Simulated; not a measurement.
Single-point calculation, with input and output: CsPbCl$_{3}$

System: CsPbCl$_{3}$ (Pm-3m, 5 atoms in the cell).
Method: DFT PBE, spin-orbit coupling, plane waves, PAW.

Figures and captions count atoms from 1; the log counts them from 0 in places.

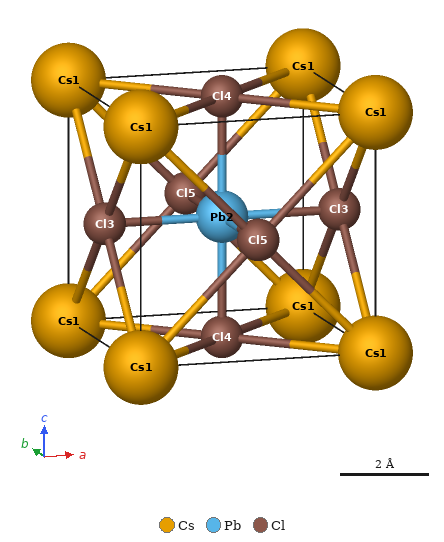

**Figure 1.** The input geometry (ball-and-stick view of the cell of the calculation, seen slightly off an axis; atoms are numbered from 1 in the order of the input).

Input:
```yaml
crystal:
  lattice:
    - [5.6050019085, 0.0, 0.0]
    - [0.0, 5.6050019085, 0.0]
    - [0.0, 0.0, 5.6050019085]
  atoms:
    - { symbol: Cs, position: [0.0, 0.0, 0.0] }
    - { symbol: Pb, position: [0.5, 0.5, 0.5] }
    - { symbol: Cl, position: [0.0, 0.5, 0.5] }
    - { symbol: Cl, position: [0.5, 0.5, 0.0] }
    - { symbol: Cl, position: [0.5, 0.0, 0.5] }
basis:
  ecutwfc: 420
  ecutrho_ratio: 4
kpoints:
  mp_grid: { grid: [6, 6, 6] }
hamiltonian:
  xc: pbe
scf:
  occupations: { method: gaussian, width: 0.05 }
output:
  forces: true
  stress: true
  eigenvalues: true
  populations: true
  eigenstates:
    kpoints:
      - [-0.5, -0.5, -0.5]
      - [-0.489295235, -0.5, -0.5]
      - [-0.510704765, -0.5, -0.5]
      - [-0.5, -0.489295235, -0.5]
      - [-0.5, -0.510704765, -0.5]
      - [-0.5, -0.5, -0.489295235]
      - [-0.5, -0.5, -0.510704765]
      - [-0.492430588, -0.492430588, -0.5]
      - [-0.507569412, -0.507569412, -0.5]
      - [-0.492430588, -0.5, -0.492430588]
      - [-0.507569412, -0.5, -0.507569412]
      - [-0.5, -0.492430588, -0.492430588]
      - [-0.5, -0.507569412, -0.507569412]
      - [-0.493819601, -0.493819601, -0.493819601]
      - [-0.506180399, -0.506180399, -0.506180399]
      - [-0.5, -0.5, -0.5]
      - [-0.489295235, -0.5, -0.5]
      - [-0.510704765, -0.5, -0.5]
      - [-0.5, -0.489295235, -0.5]
      - [-0.5, -0.510704765, -0.5]
      - [-0.5, -0.5, -0.489295235]
      - [-0.5, -0.5, -0.510704765]
      - [-0.492430588, -0.492430588, -0.5]
      - [-0.507569412, -0.507569412, -0.5]
      - [-0.492430588, -0.5, -0.492430588]
      - [-0.507569412, -0.5, -0.507569412]
      - [-0.5, -0.492430588, -0.492430588]
      - [-0.5, -0.507569412, -0.507569412]
      - [-0.493819601, -0.493819601, -0.493819601]
      - [-0.506180399, -0.506180399, -0.506180399]
    de_dk: true
    e_range: [-0.9511238427093, 0.9511238419149]
magnetization:
  noncollinear: true
  spin_orbit: true
```

Machine: 8 threads of Arm Neoverse V2, 24 GiB of memory available, shared host.

Launch command:
```bash
dft run input.yaml --threads 8 --pin off --max-ram 15360MiB --backend cpu --events-out ev --progress --plain --runs-dir out
```

Log:
```
Engine: dft, aarch64-unknown-linux-gnu
Pseudopotentials: kind: paw_fr
Pseudopotential: Cs, paw_fr, valence charge 9, recommended cutoff 420 eV (normal), Cs.paw#standard-fr
Pseudopotential: Pb, paw_fr, valence charge 14, recommended cutoff 420 eV (normal), Pb.paw#standard-fr
Pseudopotential: Cl, paw_fr, valence charge 7, recommended cutoff 420 eV (normal), Cl.paw#standard-fr
Functional definition: PBE
  parameter kappa = 0.804
  parameter beta = 0.06672455060314922
  exchange = pbe_x(kappa = kappa, mu = beta*pi^2/3)
  correlation = pbe_c(beta = beta)
non-collinear run that drives no moment, with spin-orbit: no starting moment large enough to seed its density (crystal.atoms[].spin), no starting occupations that ask for one, no magnetisation constraint and no magnetic field, so the semilocal B_xc is pinned to zero
Crystal: 5 atoms, lattice volume = 176.087 Å³
Basis set: ecut = 420 eV, 3407 PW (Γ), exchange–correlation on 80×80×80 points (8 copies of the dense FFT grid, shifted against one another)
Bands: 54, of which v1, the nominal top of the filled ones, is band 44 counted from 1 (43 counted from 0)
Symmetry: 48 space group operations + 48 with time reversal
Magnetic group: BNS 221.93 (UNI 1595), of the structure as read, at distance tolerance 5.6e-5 Å
k-points: 20 of 216
Projection manifold: j_resolved (fully-relativistic pseudo-atomic orbitals)
Non-local potential: Cs, projectors of the file, l = 0: 3, l = 1: 4, l = 2: 4, l = 3: 4
Non-local potential: Pb, projectors of the file, l = 0: 2, l = 1: 4, l = 2: 4, l = 3: 4
Non-local potential: Cl, projectors of the file, l = 0: 2, l = 1: 4, l = 2: 4
PAW form: soft (Blöchl's): semilocal exchange-correlation on the pseudo side does not see the compensation charge
PAW one-centre angular grid: Cs, 194 points (default); XC on 64 Gauss nodes
PAW one-centre angular grid: Pb, 590 points (default); XC on 96 Gauss nodes
PAW one-centre angular grid: Cl, 110 points (default); XC on 64 Gauss nodes
Initial density: superposition of atomic densities (chi_scale 0.1, normalization cell, long waves kept (reshape's long-wave potential 0.01 eV rms))
Initial wavefunctions: pseudopotential atomic-orbital guess
Functional: x = pbe(κ = 0.804, μ = 0.2195149727645171), c = pbe(β = 0.06672455060314922)
SCF iter   1: F=—  HF=-20867.045321 eV  |F-HF|=—  |Δ(HF+E_count)|=         —  Δρ=2.25e-2  dr2=2.16e0  dr2_m=0.00e0 (ungated)  ethr=3.10e-3  |M|=0.00e0 ∫|m|=0.00e0 μB  |m|>n=0.0e0 m-floor=0.0e0 τ_xc=0.0e0  β_m=0.30  ⟨swp⟩=10.9  Hψ=3168  notcnv=0  defer=6
preconditioner: auto → Resta (q_TF=auto, 2.165 Å⁻¹)  ε∞=3.1  [insulator: Δε(μ)=0.550 eV  Ē_g=12.652 eV  σ=0.050 eV  W_gap=1.00  n_scr=26 (ndim 8)  ℏωp=18.1 eV  f_vac=0.014  D(μ)=0.00/eV (n_scr^D=0)  ε∞_Penn≈3.1]
spin=Noncollinear: Resta preconditioning applied to the charge; magnetization (m_x, m_y, m_z) channels mix plain (no charge-response kernel on spin).
SCF iter   2: F=—  HF=-20866.551719 eV  |F-HF|=—  |Δ(HF+E_count)|=   4.94e-1  Δρ=1.54e-2  dr2=1.20e0  dr2_m=0.00e0 (ungated)  ethr=3.10e-3  |M|=0.00e0 ∫|m|=0.00e0 μB  |m|>n=0.0e0 m-floor=0.0e0 τ_xc=0.0e0  β_m=0.65  ⟨swp⟩=2.3  Hψ=701  notcnv=0  defer=82
SCF iter   3: F=—  HF=-20865.977053 eV  |F-HF|=—  |Δ(HF+E_count)|=   5.75e-1  Δρ=3.56e-3  dr2=3.99e-2  dr2_m=0.00e0 (ungated)  ethr=2.72e-3  |M|=0.00e0 ∫|m|=0.00e0 μB  |m|>n=0.0e0 m-floor=0.0e0 τ_xc=0.0e0  β_m=0.75  ⟨swp⟩=4.0  Hψ=1269  notcnv=0  defer=86
SCF iter   4: F=—  HF=-20865.971209 eV  |F-HF|=—  |Δ(HF+E_count)|=   5.84e-3  Δρ=1.25e-3  dr2=4.27e-3  dr2_m=0.00e0 (ungated)  ethr=9.06e-5  |M|=0.00e0 ∫|m|=0.00e0 μB  |m|>n=0.0e0 m-floor=0.0e0 τ_xc=0.0e0  β_m=0.87  ⟨swp⟩=3.5  Hψ=1071  notcnv=0  defer=98
SCF iter   5: F=—  HF=-20865.972263 eV  |F-HF|=—  |Δ(HF+E_count)|=   1.05e-3  Δρ=2.03e-4  dr2=8.01e-5  dr2_m=0.00e0 (ungated)  ethr=9.70e-6  |M|=0.00e0 ∫|m|=0.00e0 μB  |m|>n=0.0e0 m-floor=0.0e0 τ_xc=0.0e0  β_m=0.93  ⟨swp⟩=2.1  Hψ=904  notcnv=0  defer=98
SCF iter   6: F=—  HF=-20865.972390 eV  |F-HF|=—  |Δ(HF+E_count)|=   1.27e-4  Δρ=4.55e-5  dr2=4.82e-6  dr2_m=0.00e0 (ungated)  ethr=1.82e-7  |M|=0.00e0 ∫|m|=0.00e0 μB  |m|>n=0.0e0 m-floor=0.0e0 τ_xc=0.0e0  β_m=0.94  ⟨swp⟩=2.0  Hψ=862  notcnv=0  defer=98
SCF iter   7: F=—  HF=-20865.972392 eV  |F-HF|=—  |Δ(HF+E_count)|=   1.27e-6  Δρ=1.14e-5  dr2=1.78e-7  dr2_m=0.00e0 (ungated)  ethr=1.09e-8  |M|=0.00e0 ∫|m|=0.00e0 μB  |m|>n=0.0e0 m-floor=0.0e0 τ_xc=0.0e0  β_m=0.92  ⟨swp⟩=2.0  Hψ=931  notcnv=0  defer=98
SCF iter   8: F=—  HF=-20865.972325 eV  |F-HF|=—  |Δ(HF+E_count)|=   6.66e-5  Δρ=2.02e-6  dr2=8.03e-9  dr2_m=0.00e0 (ungated)  ethr=4.05e-10  |M|=0.00e0 ∫|m|=0.00e0 μB  |m|>n=0.0e0 m-floor=0.0e0 τ_xc=0.0e0  β_m=0.96  ⟨swp⟩=2.0  Hψ=918  notcnv=0  defer=98
SCF iter   9: F=—  HF=-20865.972325 eV  |F-HF|=—  |Δ(HF+E_count)|=   9.07e-9  Δρ=2.87e-7  dr2=1.39e-10  dr2_m=0.00e0 (ungated)  ethr=1.82e-11  |M|=0.00e0 ∫|m|=0.00e0 μB  |m|>n=0.0e0 m-floor=0.0e0 τ_xc=0.0e0  β_m=0.98  ⟨swp⟩=2.0  Hψ=926  notcnv=0  defer=98
SCF iter  10: F=-20865.972325 eV  HF=-20865.972325 eV  |F-HF|=7.28e-12  |Δ(HF+E_count)|=  3.13e-10  Δρ=4.31e-8  dr2=5.00e-12  dr2_m=0.00e0 (ungated)  ethr=1.00e-12  |M|=0.00e0 ∫|m|=0.00e0 μB  |m|>n=0.0e0 m-floor=0.0e0 τ_xc=0.0e0  ⟨swp⟩=17.9  Hψ=3777  notcnv=0
SCF 1 converged in 10 iterations: F = -20865.972325 eV  dr2 = 5.00e-12
  greatest PAW one-centre occupation: 0.981 electrons in one spin orbital (limit 2), on the Pb atom at site 1 (counted from 0), in its partial waves of l = 2
```

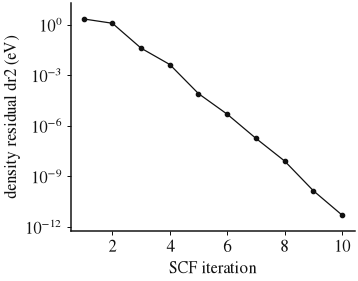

**Figure 2.** Convergence of the self-consistent field: density residual dr2 against the SCF iteration. The residual falls at every step.

```
NSCF: frozen V_eff on 30 k-points
SCF converged after 10 iterations
Magnetization: |M| = 0.0000 μB,  M = (+0.0000, +0.0000, +0.0000) μB
Absolute magnetization: 0.0000 μB (∫|m|)
  site 0: m = (+0.0000, +0.0000, +0.0000) μB, |m| = 0.0000 μB  (R = 1.63 Å)
  site 1: m = (+0.0000, +0.0000, +0.0000) μB, |m| = 0.0000 μB  (R = 1.16 Å)
  site 2: m = (+0.0000, +0.0000, +0.0000) μB, |m| = 0.0000 μB  (R = 1.16 Å)
  site 3: m = (+0.0000, +0.0000, +0.0000) μB, |m| = 0.0000 μB  (R = 1.16 Å)
  site 4: m = (+0.0000, +0.0000, +0.0000) μB, |m| = 0.0000 μB  (R = 1.16 Å)
Free energy (F): -20865.972325 eV
Harris-Foulkes:  -20865.972325 eV  (|F-HF|=7.28e-12)
Internal energy: -20865.972325 eV  (E = F + TS)
E sigma→0 (E₀):  -20865.972325 eV
Fermi energy:    4.494385 eV
--- Per-component energies (eV) ---
  E_band       = -233.486307
  E_kinetic    = 914.146392
  E_local      = -2668.712931  (includes V_loc(G=0)·N_el)
  E_nonlocal   = 466.276256
  E_hartree    = 1011.420782
  E_xc         = -718.409398
  E_vxc        = -627.129221  (∫ρ·V_xc dr)
  E_paw        = -17490.495249  (= ΣΔE_a)
  E_vpaw       = -340.908596  (= ΣTr[D̂ρ^β])
  E_aug_tail   = 0.000316  (compensation charges beyond the density's cutoff)
  E_ewald      = -2380.198493
  E_smearing   = -0.000000  (= −TS)
  E_closure    = -0.000000  (closes the sum)
  Σ components = -20865.972325   (vs F -20865.972325, Δ=0.00e0)
--- Forces (eV/Å), atoms counted from 1 ---
  atom   1  Cs    -0.00000000     0.00000000     0.00000000
  atom   2  Pb     0.00000000     0.00000000     0.00000000
  atom   3  Cl     0.00000000    -0.00000000     0.00000000
  atom   4  Cl    -0.00000000     0.00000000     0.00000000
  atom   5  Cl     0.00000000    -0.00000000    -0.00000000
  max |Σ_I F_I| component: 2.43e-29 eV/Å
--- Stress (GPa, compression-positive) ---
        1.651825       0.000000       0.000000
       -0.000000       1.651825       0.000000
        0.000000       0.000000       1.651825
  P = ⅓ Tr σ = 1.6518 GPa (16.518 kbar)
--- Band table (eV; the first three rows and the last of 20) ---
  k-point 0: bands = ["-17.2329", "-17.2329", "-13.9317", "-13.9317", "-13.9317", "-13.9317", "-11.6138", "-11.6138", "-11.6138", "-11.6138", "-11.3027", "-11.3027", "-11.0802", "-11.0802", "-10.0909", "-10.0909", "-10.0909", "-10.0909", "-5.1847", "-5.1847", "-3.5737", "-3.5737", "-3.5737", "-3.5737", "-2.4145", "-2.4145", "-0.8572", "-0.8572", "-0.4755", "-0.4755", "-0.4755", "-0.4755", "1.4259", "1.4259", "1.4259", "1.4259", "1.4511", "1.4511", "1.4836", "1.4836", "1.6046", "1.6046", "1.6046", "1.6046", "7.4478", "7.4478", "8.3795", "8.3795", "8.3795", "8.3795", "8.9284", "8.9284", "9.2803", "9.2803"]
  k-point 1: bands = ["-17.2324", "-17.2324", "-13.9318", "-13.9318", "-13.9260", "-13.9260", "-11.6137", "-11.6137", "-11.5865", "-11.5865", "-11.3031", "-11.3031", "-11.0459", "-11.0459", "-10.1797", "-10.1797", "-10.0905", "-10.0905", "-5.1816", "-5.1816", "-3.5687", "-3.5687", "-3.5667", "-3.5667", "-2.7836", "-2.7836", "-0.7460", "-0.7460", "-0.4601", "-0.4601", "0.0333", "0.0333", "1.3963", "1.3963", "1.4012", "1.4012", "1.4416", "1.4416", "1.4582", "1.4582", "1.5752", "1.5752", "1.6047", "1.6047", "7.7017", "7.7017", "8.5018", "8.5018", "8.5723", "8.5723", "8.6096", "8.6096", "9.3811", "9.3811"]
  k-point 2: bands = ["-17.2313", "-17.2313", "-13.9318", "-13.9318", "-13.9147", "-13.9147", "-11.6136", "-11.6136", "-11.5339", "-11.5339", "-11.3038", "-11.3038", "-10.9231", "-10.9231", "-10.4096", "-10.4096", "-10.0896", "-10.0896", "-5.1756", "-5.1756", "-3.5586", "-3.5586", "-3.5526", "-3.5526", "-3.2321", "-3.2321", "-0.6833", "-0.6833", "-0.4287", "-0.4287", "0.7517", "0.7517", "1.3330", "1.3330", "1.3527", "1.3527", "1.4137", "1.4137", "1.4317", "1.4317", "1.5112", "1.5112", "1.9301", "1.9301", "7.4507", "7.4507", "8.3850", "8.3850", "9.0176", "9.0176", "9.1203", "9.1203", "9.4007", "9.4007"]
  k-point 19: bands = ["-17.2273", "-17.2273", "-13.8970", "-13.8970", "-13.8970", "-13.8970", "-11.3575", "-11.3575", "-11.3575", "-11.3575", "-11.3071", "-11.3071", "-10.6739", "-10.6739", "-10.6524", "-10.6524", "-10.6524", "-10.6524", "-5.2217", "-5.2217", "-4.8683", "-4.8683", "-3.6378", "-3.6378", "-3.6378", "-3.6378", "0.8753", "0.8753", "0.8888", "0.8888", "0.8888", "0.8888", "1.3450", "1.3450", "1.3450", "1.3450", "1.8269", "1.8269", "1.8938", "1.8938", "1.8938", "1.8938", "4.1433", "4.1433", "4.8455", "4.8455", "6.4891", "6.4891", "6.4891", "6.4891", "9.2071", "9.2071", "9.4826", "9.4826"]
--- Löwdin populations: 5 sites ---
  site symbol       q [e]
     0     Cs      8.1909
     1     Pb     13.2971
     2     Cl      7.4591
     3     Cl      7.4591
     4     Cl      7.4591
  spilling = 0.003059 (of n_electrons = 44.000000)
```

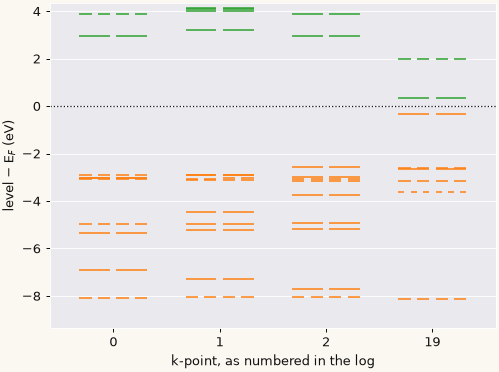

**Figure 3.** Kohn–Sham levels near the Fermi level (dotted) at the few k-points that the log prints; levels within 0.02 eV of each other stand side by side. Among these points the highest filled and lowest empty levels are 0.70 eV apart, which is the gap on the mesh.

Key numbers:

```json
{"quantity": "outcome", "value": "converged"}
{"quantity": "space group (tolerance 0.01 Å)", "value": "Pm-3m (221)"}
{"quantity": "electrons treated", "value": "44"}
{"quantity": "free energy", "value": "−20865.9723 eV"}
{"quantity": "Fermi energy", "value": "4.494 eV"}
{"quantity": "gap on the k-point mesh", "value": "0.70 eV"}
{"quantity": "net moment of the cell", "value": "0.00 μB"}
{"quantity": "integrated absolute moment", "value": "0.00 μB"}
{"quantity": "pressure", "value": "1.65 GPa"}
{"quantity": "largest force (length of the vector)", "value": "under 0.001 eV/Å"}
{"quantity": "wall time", "value": "20 s (CPU time 2.6 min)"}
{"quantity": "peak memory", "value": "1.5 GiB"}
```
